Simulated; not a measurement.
# CH₄BFS with the probe K+: a probe moved round a molecule, part 2 of 2

How does the energy of CH₄BFS (SMILES BC(F)S) with the probe K+ change over two coordinates at once? A grid of runs gives the map.

RKS B3LYP-D4/def2-SVP. Earlier steps stand in the parts before.

**4. The grid**

The probe is moved over the plane through the molecule's long axis and the normal of its main plane (x and y are the axes of that plane, centred on the molecule).

- x of the probe's K atom: 11 values from −5.05 to 5.05 Å
- z of the probe's K atom: 11 values from −5.05 to 5.05 Å

Nothing else is relaxed (molecule and probe rigid). Energies count from molecule and probe far apart, each relaxed in its own basis (no counterpoise correction). Points are written as (first, second).

The probe K+ moves over a plane: the plane through the molecule's long axis and the normal of its main plane. The molecule is turned into the frame of its main axes, as the inputs below show.

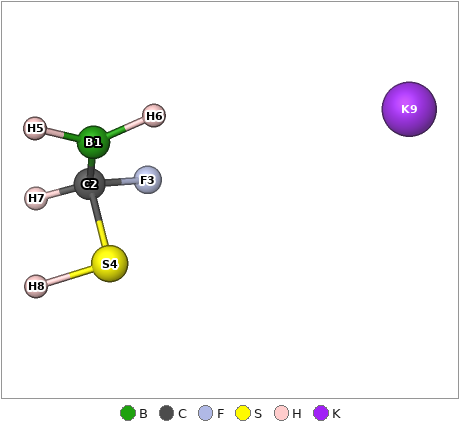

The geometry at (−2.02 Å, 5.05 Å).

Below, 3 of the grid's runs; all are launched alike.

**5. The run at (−2.02 Å, 5.05 Å)**

Input file input.yaml:

```yaml
crystal:
  periodic: [false, false, false]
  atoms:
    - { symbol: B, position_ang: [0.633006, -1.128543, 0.157569] }
    - { symbol: C, position_ang: [-0.361565, -0.111375, -0.450911] }
    - { symbol: F, position_ang: [-1.451361, 0.299815, 0.231406] }
    - { symbol: S, position_ang: [1.179919, 0.940104, 0.061936] }
    - { symbol: H, position_ang: [1.348194, -1.759743, -0.576851] }
    - { symbol: H, position_ang: [0.521694, -1.390737, 1.3268] }
    - { symbol: H, position_ang: [-0.514062, 0.023992, -1.530207] }
    - { symbol: H, position_ang: [1.747986, 0.962205, -1.166881] }
    - { symbol: K, position_ang: [-2.02, 0.0, 5.05] }
total_charge: 1
basis:
  gaussian: { orbitals: def2-SVP }
hamiltonian:
  xc: { name: B3LYP }
  dispersion: d4
output:
  forces: true
```

Command:

```bash
> dft run input.yaml --threads 1 --pin off --max-ram 2560MiB --backend cpu --events-out ev --progress --plain --runs-dir out
```

Output, shortened:

```text
Warning: RAYON_NUM_THREADS=1 ignored (pool sized by the plan → 1); use --threads N
[...]
Functional definition: B3LYP
[...]
1013 factors; integrals over basis functions are off by at most 1.3e-3 eV
[...]
mean field -31642.09722665 eV, -1162.8256252955 hartree, gradient 2.1e-5 eV, S^2 0.000000; 0 other end points of the search recorded, 0 dependent functions left out
[...]
reference -31642.09757769 eV, -1162.8256381959 hartree; 29, 29 occupied and 75, 75 virtual orbitals, 1013 factors
Total energy: -31642.38534637 eV, -1162.8362135001 hartree
Atom 0 at     0.633006    -1.128543     0.157569 Å, force     0.029472     0.058607    -0.172430 eV/Å
Atom 1 at    -0.361565    -0.111375    -0.450911 Å, force     0.295683    -0.045816    -0.208431 eV/Å
Atom 2 at    -1.451361     0.299815     0.231406 Å, force    -0.250763     0.086058     0.282559 eV/Å
Atom 3 at     1.179919     0.940104     0.061936 Å, force    -0.060872    -0.064561    -0.026202 eV/Å
Atom 4 at     1.348194    -1.759743    -0.576851 Å, force    -0.039988     0.003618     0.083934 eV/Å
Atom 5 at     0.521694    -1.390737     1.326800 Å, force    -0.025680    -0.018958     0.141954 eV/Å
Atom 6 at    -0.514062     0.023992    -1.530207 Å, force    -0.015914    -0.023428     0.035186 eV/Å
Atom 7 at     1.747986     0.962205    -1.166881 Å, force     0.019394     0.019957     0.020120 eV/Å
Atom 8 at    -2.020000     0.000000     5.050000 Å, force     0.048669    -0.015476    -0.156690 eV/Å
Dipole moment:    -1.254687     0.091015     2.837268 e Å
```

Run time: 5.4 s. Hardware: 1 thread of Arm Neoverse V1, shared host; peak memory 0.21 GiB.

On the map this point reads −6.4 kcal/mol.

**6. The run at (−2.02 Å, 3.03 Å)**

Edit input.yaml of step 5 so:

```diff
@@ -11,3 +11,3 @@
     - { symbol: H, position_ang: [1.747986, 0.962205, -1.166881] }
-    - { symbol: K, position_ang: [-2.02, 0.0, 5.05] }
+    - { symbol: K, position_ang: [-2.02, 0.0, 3.03] }
 total_charge: 1
```

Command:

```bash
> dft run input.yaml --threads 1 --pin off --max-ram 2560MiB --backend cpu --events-out ev --progress --plain --runs-dir out
```

Output, shortened:

```text
Warning: RAYON_NUM_THREADS=1 ignored (pool sized by the plan → 1); use --threads N
[...]
[... 1 set-up line as earlier in the session ...]
[...]
1013 factors; integrals over basis functions are off by at most 1.3e-3 eV
[...]
mean field -31642.52194221 eV, -1162.8412333045 hartree, gradient 2.2e-5 eV, S^2 0.000000; 0 other end points of the search recorded, 0 dependent functions left out
[...]
reference -31642.52230130 eV, -1162.8412465010 hartree; 29, 29 occupied and 75, 75 virtual orbitals, 1013 factors
Total energy: -31642.84457210 eV, -1162.8530897344 hartree
Atom 0 at     0.633006    -1.128543     0.157569 Å, force     0.079173     0.059195    -0.261097 eV/Å
Atom 1 at    -0.361565    -0.111375    -0.450911 Å, force     1.139910    -0.156597    -0.766136 eV/Å
Atom 2 at    -1.451361     0.299815     0.231406 Å, force    -0.840237     0.308631     0.694546 eV/Å
Atom 3 at     1.179919     0.940104     0.061936 Å, force    -0.175148    -0.153141    -0.042763 eV/Å
Atom 4 at     1.348194    -1.759743    -0.576851 Å, force    -0.088187     0.006102     0.132411 eV/Å
Atom 5 at     0.521694    -1.390737     1.326800 Å, force    -0.031241    -0.046442     0.205950 eV/Å
Atom 6 at    -0.514062     0.023992    -1.530207 Å, force    -0.094973    -0.039990     0.090416 eV/Å
Atom 7 at     1.747986     0.962205    -1.166881 Å, force     0.014560     0.040445     0.004997 eV/Å
Atom 8 at    -2.020000     0.000000     3.030000 Å, force    -0.003857    -0.018205    -0.058324 eV/Å
Dipole moment:    -1.064093     0.089271     1.317848 e Å
```

Wall time 5.8 s (1 thread of Arm Neoverse V1, shared host); peak memory 0.22 GiB.

Energy on the map's scale: −17.0 kcal/mol.

**7. Point (5.05 Å, 3.03 Å)**

Edit input.yaml of step 6 so:

```diff
@@ -11,3 +11,3 @@
     - { symbol: H, position_ang: [1.747986, 0.962205, -1.166881] }
-    - { symbol: K, position_ang: [-2.02, 0.0, 3.03] }
+    - { symbol: K, position_ang: [5.05, 0.0, 3.03] }
 total_charge: 1
```

Command:

```bash
> dft run input.yaml --threads 1 --pin off --max-ram 2560MiB --backend cpu --events-out ev --progress --plain --runs-dir out
```

Output, shortened:

```text
Warning: RAYON_NUM_THREADS=1 ignored (pool sized by the plan → 1); use --threads N
[...]
[... 1 set-up line as earlier in the session ...]
[...]
1013 factors; integrals over basis functions are off by at most 1.3e-3 eV
[...]
mean field -31642.00592942 eV, -1162.8222701843 hartree, gradient 2.9e-5 eV, S^2 0.000000; 0 other end points of the search recorded, 0 dependent functions left out
[...]
reference -31642.00625708 eV, -1162.8222822256 hartree; 29, 29 occupied and 75, 75 virtual orbitals, 1013 factors
Total energy: -31642.31876574 eV, -1162.8337667071 hartree
Atom 0 at     0.633006    -1.128543     0.157569 Å, force    -0.029082    -0.075271    -0.049528 eV/Å
Atom 1 at    -0.361565    -0.111375    -0.450911 Å, force    -0.416975    -0.115572     0.157247 eV/Å
Atom 2 at    -1.451361     0.299815     0.231406 Å, force     0.286372    -0.085455    -0.108822 eV/Å
Atom 3 at     1.179919     0.940104     0.061936 Å, force     0.230371     0.204512     0.013703 eV/Å
Atom 4 at     1.348194    -1.759743    -0.576851 Å, force     0.013766     0.015510     0.015642 eV/Å
Atom 5 at     0.521694    -1.390737     1.326800 Å, force     0.013768     0.015533     0.044446 eV/Å
Atom 6 at    -0.514062     0.023992    -1.530207 Å, force     0.050384     0.029611     0.009465 eV/Å
Atom 7 at     1.747986     0.962205    -1.166881 Å, force     0.004412     0.025957    -0.005443 eV/Å
Atom 8 at     5.050000     0.000000     3.030000 Å, force    -0.153016    -0.014824    -0.076710 eV/Å
Dipole moment:     3.259166     0.055237     1.508122 e Å
```

Run time: 5.7 s. Hardware: 1 thread of Arm Neoverse V1, shared host; peak memory 0.21 GiB.

On the map this point reads −4.8 kcal/mol.

**8. The map**

87 points were computed, and 34 have no value (skipped by design, atoms too close, or no result). Energies in kcal/mol, from molecule and probe far apart, each relaxed in its own basis (no counterpoise correction):

| z of the probe's K atom (Å) ↓, x of the probe's K atom (Å) → | −5.05 | −4.04 | −3.03 | −2.02 | −1.01 | 0.00 | 1.01 | 2.02 | 3.03 | 4.04 | 5.05 |
| --- | --- | --- | --- | --- | --- | --- | --- | --- | --- | --- | --- |
| 5.05 | −3.1 | −4.0 | −5.2 | −6.4 | −7.3 | −7.8 | −7.5 | −6.5 | −5.0 | −3.5 | −2.3 |
| 4.04 | −4.2 | −6.1 | −8.9 | −11.9 | −14.2 | −14.7 | −13.8 | −12.1 | −9.0 | −5.7 | −3.3 |
| 3.03 | −5.8 | −9.9 | −15.1 | −17.0 | −16.5 | −12.1 | −9.9 | −12.0 | −11.8 | −9.3 | −4.8 |
| 2.02 | −7.9 | −14.2 | −16.5 | – | – | – | – | – | −7.4 | −10.1 | −6.5 |
| 1.01 | −9.5 | −15.5 | – | – | – | – | – | – | – | −7.5 | −7.2 |
| 0.00 | −9.4 | −14.1 | – | – | – | – | – | – | – | −3.1 | −6.2 |
| −1.01 | −7.3 | −11.1 | – | – | – | – | – | – | – | 0.1 | −3.9 |
| −2.02 | −4.3 | −8.2 | −5.9 | – | – | – | – | – | – | 1.8 | −1.2 |
| −3.03 | −1.7 | −3.4 | −4.0 | 4.4 | – | – | 15.2 | 10.8 | 5.1 | 0.0 | 1.1 |
| −4.04 | −0.2 | −0.4 | −0.8 | −0.5 | 3.7 | 4.9 | 2.1 | 1.0 | 1.5 | 2.0 | 2.3 |
| −5.05 | 0.5 | 0.8 | 1.1 | 1.4 | 1.7 | 2.1 | 2.4 | 2.7 | 2.9 | 2.8 | 2.5 |

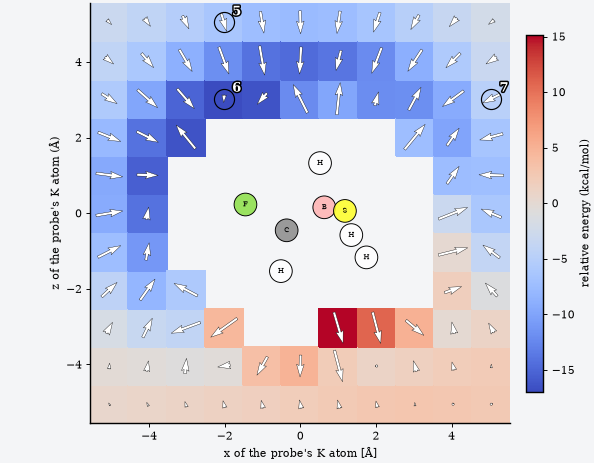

The map; numbers mark the steps of this session that print a point's run. Drawn: one coloured cell a grid point, arrows along the force (downhill), longer where it is stronger, labelled circles for the molecule's atoms, projected on the plane, blanks where no value was computed.

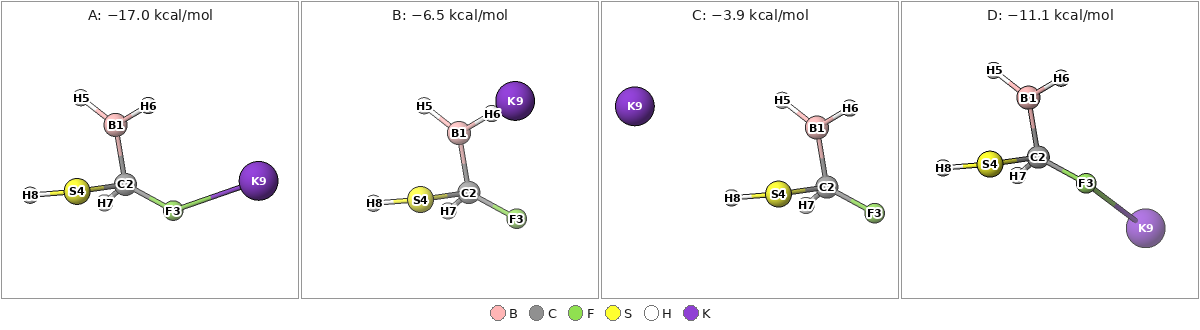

Structures on the grid, at one scale: A at (−2.02 Å, 3.03 Å); B at (2.02 Å, 5.05 Å); C at (5.05 Å, −1.01 Å); D at (−4.04 Å, −1.01 Å).

On the same grid, charge on the probe (e):

```tsv
z of the probe's K atom (Å) ↓, x of the probe's K atom (Å) →	−5.05	−4.04	−3.03	−2.02	−1.01	0.00	1.01	2.02	3.03	4.04	5.05
5.05	0.998	0.996	0.992	0.987	0.981	0.976	0.975	0.980	0.987	0.993	0.997
4.04	0.996	0.989	0.976	0.956	0.934	0.918	0.917	0.933	0.958	0.979	0.991
3.03	0.990	0.970	0.937	0.899	0.862	0.851	0.855	0.863	0.903	0.949	0.979
2.02	0.978	0.940	0.898	–	–	–	–	–	0.866	0.912	0.960
1.01	0.966	0.919	–	–	–	–	–	–	–	0.881	0.943
0.00	0.962	0.916	–	–	–	–	–	–	–	0.856	0.934
−1.01	0.969	0.926	–	–	–	–	–	–	–	0.862	0.941
−2.02	0.982	0.950	0.908	–	–	–	–	–	–	0.905	0.962
−3.03	0.992	0.978	0.952	0.934	–	–	0.860	0.876	0.917	0.952	0.983
−4.04	0.997	0.993	0.984	0.976	0.971	0.949	0.927	0.942	0.965	0.983	0.993
−5.05	0.999	0.997	0.995	0.991	0.987	0.982	0.982	0.985	0.991	0.995	0.998
```

**9. Outcome**

This closing draws on all 2 parts.

```
                                            quantity                                                                                value
                                        lowest point                            (−2.02 Å, 3.03 Å) [nearest 1 F at 2.87 Å], −17.0 kcal/mol
highest computed point (blank points may lie higher)                                    (1.01 Å, −3.03 Å), 32.1 kcal/mol above the lowest
                             charge on the probe (e)  0.851 at (0.00 Å, 3.03 Å) to 0.999 at (−5.05 Å, −5.05 Å); 0.899 at the lowest point
                             time for the whole task                                                     9.6 min on 1 thread, shared host
```

What this shows: The lowest computed point is at (−2.02 Å, 3.03 Å) [nearest 1 F at 2.87 Å], −17.0 kcal/mol from molecule and probe far apart, each relaxed in its own basis (no counterpoise correction). The grid is coarse, so the lowest point of the scanned range may lie between grid points; coordinates that were held can hide deeper minima. The highest computed point, (1.01 Å, −3.03 Å) [nearest 2 H at 2.18 Å], lies 32.1 kcal/mol above the lowest. Between some neighbouring points the energy changes steeply, from close contacts of the rigid frames or a change of state; the map doesn't tell which. No counterpoise correction was made, so wells between separate parts tend to come out somewhat too deep.
